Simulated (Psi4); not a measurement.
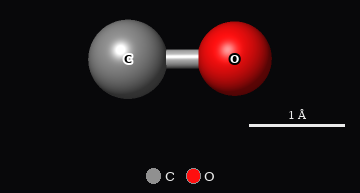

The structure as given in the input (ball-and-stick view, seen at a tilt). Bond lengths as drawn: C–O 1.12 Å.

**Energy and gradient calculation, with input and output: CO**

- system: CO, SMILES [C-]#[O+]
- method: B3LYP/aug-cc-pVTZ, RKS (Psi4 1.11)

The geometry comes from this level: PBE0-D4/def2-TZVP.

Input (run.py)
```python
import numpy as np
from ase.calculators.psi4 import Psi4
from ase.io import read

a = read('co.xyz')
calc = Psi4(atoms=a, method='b3lyp', basis='aug-cc-pVTZ', memory='1600MB', num_threads=1, charge=0, multiplicity=1, label='calc')
calc.psi4.set_options({'puream': True, 'e_convergence': 1e-09, 'd_convergence': 1e-08, 'scf_type': 'pk', 'dft_radial_points': 99, 'dft_spherical_points': 590})
a.calc = calc

forces = a.get_forces()
print(f'energy: {a.get_potential_energy():.6f} eV')
print('forces / eV A^-1')
print(np.round(forces, 5))
```

File co.xyz
```
2
CO
C      0.479900    -0.155100     0.247200
O     -0.479900     0.155100    -0.247200
```

Machine: 1 thread of Intel Xeon @ 2.50GHz (Skylake/Cascade Lake), 192 GiB of memory available, shared host.

Launch command:
```bash
python run.py
```

Log
```
gradient() will perform analytic gradient computation.

   => Loading Basis Set <=

    Name: AUG-CC-PVTZ
    Role: ORBITAL
    Keyword: BASIS

         ---------------------------------------------------------
                                   SCF
                              RKS Reference
                        1 Threads,   1525 MiB Core
         ---------------------------------------------------------

  ==> Geometry <==

    Molecular point group: c1
    Full point group: C_inf_v

    Geometry (in Angstrom), charge = 0, multiplicity = 1:

       Center              X                  Y                   Z               Mass
    ------------   -----------------  -----------------  -----------------  -----------------
         C            0.548382420896    -0.177232993292     0.282475795886    12.000000000000
         O           -0.411417579104     0.132967006708    -0.211924204114    15.994914619570

  Running in c1 symmetry.

  Rotational constants: A = ************  B =      1.94849  C =      1.94849 [cm^-1]
  Rotational constants: A = ************  B =  58414.15024  C =  58414.15024 [MHz]
  Nuclear repulsion =   22.611783293223226

  Charge       = 0
  Multiplicity = 1
  Electrons    = 14
  Nalpha       = 7
  Nbeta        = 7

  ==> Algorithm <==

  SCF Algorithm Type is PK.
  DIIS enabled.
  MOM disabled.
  Fractional occupation disabled.
  Guess Type is SAD.
  Energy threshold   = 1.00e-09
  Density threshold  = 1.00e-08
  Integral threshold = 1.00e-12

  ==> Primary Basis <==

  Basis Set: AUG-CC-PVTZ
    Blend: AUG-CC-PVTZ
    Number of shells: 28
    Number of basis functions: 92
    Number of Cartesian functions: 110
    Spherical Harmonics?: true
    Max angular momentum: 3

  ==> DFT Potential <==

   => LibXC <=

    Version 7.1.2

   => Composite Functional: B3LYP <=

    B3LYP Hyb-GGA Exchange-Correlation Functional

    Deriv               =              1
    GGA                 =           TRUE
    Meta                =          FALSE

    Exchange Hybrid     =           TRUE
    MP2 Hybrid          =          FALSE

   => Exchange Functionals <=

    0.0800   Slater exchange
    0.7200         Becke 88

   => Exact (HF) Exchange <=

    0.2000               HF

   => Correlation Functionals <=

    0.1900   Vosko, Wilk & Nusair (VWN5_RPA)
    0.8100   Lee, Yang & Parr

   => LibXC Density Thresholds  <==

    XC_HYB_GGA_XC_B3LYP:  1.00E-15

   => Molecular Quadrature <=

    Radial Scheme          =       TREUTLER
    Pruning Scheme         =           NONE
    Nuclear Scheme         =       TREUTLER

    Blocking Scheme        =         OCTREE
    BS radius alpha        =              1
    Pruning alpha          =              1
    Radial Points          =             99
    Spherical Points       =            590
    Total Points           =         115261
    Total Blocks           =            902
    Max Points             =            255
    Max Functions          =             92
    Weights Tolerance      =       1.00E-15

  ==> Integral Setup <==

  Using in-core PK algorithm.
   Calculation information:
      Number of atoms:                   2
      Number of AO shells:              28
      Number of primitives:             60
      Number of atomic orbitals:       110
      Number of basis functions:        92

      Integral cutoff                 1.00e-12
      Number of threads:                 1

  Performing in-core PK
  Using 18305562 doubles for integral storage.
  We computed 82621 shell quartets total.
  Whereas there are 82621 unique shell quartets.

  ==> DiskJK: Disk-Based J/K Matrices <==

    J tasked:                  Yes
    K tasked:                  Yes
    wK tasked:                  No
    Memory [MiB]:              849
    Schwarz Cutoff:          1E-12

  Cached 100.0% of DFT collocation blocks in 0.288 [GiB].

  Minimum eigenvalue in the overlap matrix is 4.7102040644E-04.
  Reciprocal condition number of the overlap matrix is 9.4072537236E-05.
    Using symmetric orthogonalization.

  ==> Pre-Iterations <==

  SCF Guess: Superposition of Atomic Densities via on-the-fly atomic UHF (no occupation information).

   -------------------------
    Irrep   Nso     Nmo
   -------------------------
     A         92      92
   -------------------------
    Total      92      92
   -------------------------

  ==> Iterations <==

                        Total Energy        Delta E     RMS |[F,P]|

   @RKS iter SAD:  -112.83139171265273   -1.12831e+02   0.00000e+00
   @RKS iter   1:  -113.28665657103458   -4.55265e-01   5.07954e-03 ADIIS/DIIS
   @RKS iter   2:  -113.15903375700123    1.27623e-01   8.24435e-03 ADIIS/DIIS
   @RKS iter   3:  -113.34459226308547   -1.85559e-01   1.98957e-03 ADIIS/DIIS
   @RKS iter   4:  -113.35875994226859   -1.41677e-02   1.29725e-04 ADIIS/DIIS
   @RKS iter   5:  -113.35881539405887   -5.54518e-05   2.75338e-05 DIIS
   @RKS iter   6:  -113.35881792539116   -2.53133e-06   2.80817e-06 DIIS
   @RKS iter   7:  -113.35881794879106   -2.33999e-08   8.97905e-08 DIIS
   @RKS iter   8:  -113.35881794881237   -2.13163e-11   1.71085e-08 DIIS
   @RKS iter   9:  -113.35881794881317   -7.95808e-13   9.77305e-10 DIIS
  Energy and wave function converged.

  ==> Post-Iterations <==

   Electrons on quadrature grid:
      Ntotal   =   13.9999999922 ; deviation = -7.798e-09

    Orbital Energies [Eh]
    ---------------------

    Doubly Occupied:

       1A    -19.242978     2A    -10.296794     3A     -1.176650
       4A     -0.585026     5A     -0.486818     6A     -0.486818
       7A     -0.386500

    Virtual:

       8A     -0.039801     9A     -0.039801    10A      0.021204
      11A      0.045663    12A      0.053379    13A      0.053379
      14A      0.124909    15A      0.137596    16A      0.137596
      17A      0.189907    18A      0.207162    19A      0.207162
      20A      0.298000    21A      0.315984    22A      0.315984
      23A      0.381443    24A      0.381443    25A      0.398845
      26A      0.533811    27A      0.577745    28A      0.577745
      29A      0.588691    30A      0.666425    31A      0.666425
      32A      0.817946    33A      0.864432    34A      0.864432
      35A      0.897518    36A      0.897518    37A      0.918291
      38A      0.918291    39A      1.045996    40A      1.045996
      41A      1.082766    42A      1.114349    43A      1.114349
      44A      1.181956    45A      1.282571    46A      1.283491
      47A      1.283491    48A      1.893198    49A      1.893198
      50A      1.898526    51A      1.898526    52A      2.017223
      53A      2.017223    54A      2.055758    55A      2.172878
      56A      2.282912    57A      2.282912    58A      2.329305
      59A      2.329305    60A      2.379347    61A      2.653032
      62A      2.653032    63A      3.066445    64A      3.066445
      65A      3.133375    66A      3.133375    67A      3.154112
      68A      3.298966    69A      3.298966    70A      3.432635
      71A      3.432635    72A      3.566531    73A      3.566531
      74A      3.641694    75A      3.975200    76A      4.788485
      77A      4.788485    78A      4.846978    79A      6.005645
      80A      6.005645    81A      6.285264    82A      6.285264
      83A      6.492583    84A      6.492583    85A      6.632678
      86A      6.632678    87A      6.715975    88A      6.892354
      89A      6.892354    90A      7.064403    91A     11.898810
      92A     14.619896

    Final Occupation by Irrep:
              A
    DOCC [     7 ]
    NA   [     7 ]
    NB   [     7 ]

  @RKS Final Energy:  -113.35881794881317

   => Energetics <=

    Nuclear Repulsion Energy =             22.6117832932232261
    One-Electron Energy =                -198.5381252090342343
    Two-Electron Energy =                  73.8013154098146487
    DFT Exchange-Correlation Energy =     -11.2337914428168091
    Empirical Dispersion Energy =           0.0000000000000000
    VV10 Nonlocal Energy =                  0.0000000000000000
    Total Energy =                       -113.3588179488131686

Computation Completed

Properties will be evaluated at   0.000000,   0.000000,   0.000000 [a0]

Properties computed using the SCF density matrix

 Multipole Moments:

 ------------------------------------------------------------------------------------
     Multipole            Electronic (a.u.)      Nuclear  (a.u.)        Total (a.u.)
 ------------------------------------------------------------------------------------

 L = 1.  Multiply by 2.5417464519 to convert [e a0] to [Debye]
 Dipole X            :         -0.0328412           -0.0019769           -0.0348180
 Dipole Y            :          0.0106140            0.0006389            0.0112529
 Dipole Z            :         -0.0169167           -0.0010183           -0.0179350
 Magnitude           :                                                    0.0407503

 ------------------------------------------------------------------------------------

	total time  =          5 seconds =       0.08 minutes

         ------------------------------------------------------------
                                   SCF GRAD
         ------------------------------------------------------------

  ==> Geometry <==

    Molecular point group: c1
    Full point group: C_inf_v

    Geometry (in Angstrom), charge = 0, multiplicity = 1:

       Center              X                  Y                   Z               Mass
    ------------   -----------------  -----------------  -----------------  -----------------
         C            0.548382420896    -0.177232993292     0.282475795886    12.000000000000
         O           -0.411417579104     0.132967006708    -0.211924204114    15.994914619570

  Nuclear repulsion =   22.611783293223226

  ==> Basis Set <==

  Basis Set: AUG-CC-PVTZ
    Blend: AUG-CC-PVTZ
    Number of shells: 28
    Number of basis functions: 92
    Number of Cartesian functions: 110
    Spherical Harmonics?: true
    Max angular momentum: 3

  ==> DirectJKGrad: Integral-Direct SCF Gradients <==

    Gradient:                    1
    J tasked:                  Yes
    K tasked:                  Yes
    wK tasked:                  No
    Integrals threads:           1
    Schwarz Cutoff:          1E-12

  ==> DFT Potential <==

   => LibXC <=

    Version 7.1.2

   => Composite Functional: B3LYP <=

    B3LYP Hyb-GGA Exchange-Correlation Functional

    Deriv               =              1
    GGA                 =           TRUE
    Meta                =          FALSE

    Exchange Hybrid     =           TRUE
    MP2 Hybrid          =          FALSE

   => Exchange Functionals <=

    0.0800   Slater exchange
    0.7200         Becke 88

   => Exact (HF) Exchange <=

    0.2000               HF

   => Correlation Functionals <=

    0.1900   Vosko, Wilk & Nusair (VWN5_RPA)
    0.8100   Lee, Yang & Parr

   => LibXC Density Thresholds  <==

    XC_HYB_GGA_XC_B3LYP:  1.00E-15

   => Molecular Quadrature <=

    Radial Scheme          =       TREUTLER
    Pruning Scheme         =           NONE
    Nuclear Scheme         =       TREUTLER

    Blocking Scheme        =         OCTREE
    BS radius alpha        =              1
    Pruning alpha          =              1
    Radial Points          =             99
    Spherical Points       =            590
    Total Points           =         115261
    Total Blocks           =            902
    Max Points             =            255
    Max Functions          =             92
    Weights Tolerance      =       1.00E-15

  -Total Gradient:
     Atom            X                  Y                   Z
    ------   -----------------  -----------------  -----------------
       1       -0.005146807641     0.001663408762    -0.002651158260
       2        0.005146904932    -0.001663440206     0.002651208375

	total time  =          7 seconds =       0.12 minutes
```

Standard output
```
energy: -3084.650554 eV
forces / eV A^-1
[[ 0.26466 -0.08554  0.13633]
 [-0.26466  0.08554 -0.13633]]
```

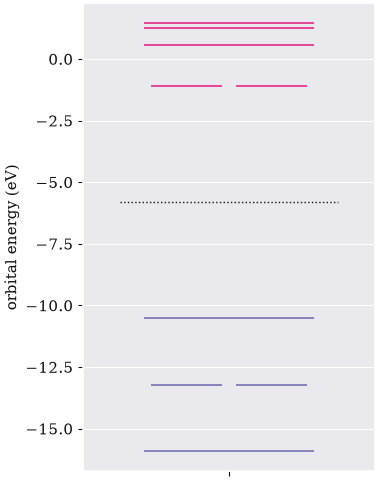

Orbital energies near the frontier; the dotted line parts filled from empty levels, and levels within 0.02 eV of each other stand side by side. Highest filled −10.52 eV, lowest empty −1.08 eV, 9.44 eV apart.

Summary

| quantity | value |
| --- | --- |
| outcome | converged |
| total energy | −113.358818 hartree |
| basis functions | 92 |
| largest force | 0.310 eV/Å |
| HOMO | −10.52 eV |
| LUMO | −1.08 eV |
| dipole moment | 0.10 D |
| wall time | 14 s |
| peak memory | 0.67 GiB |
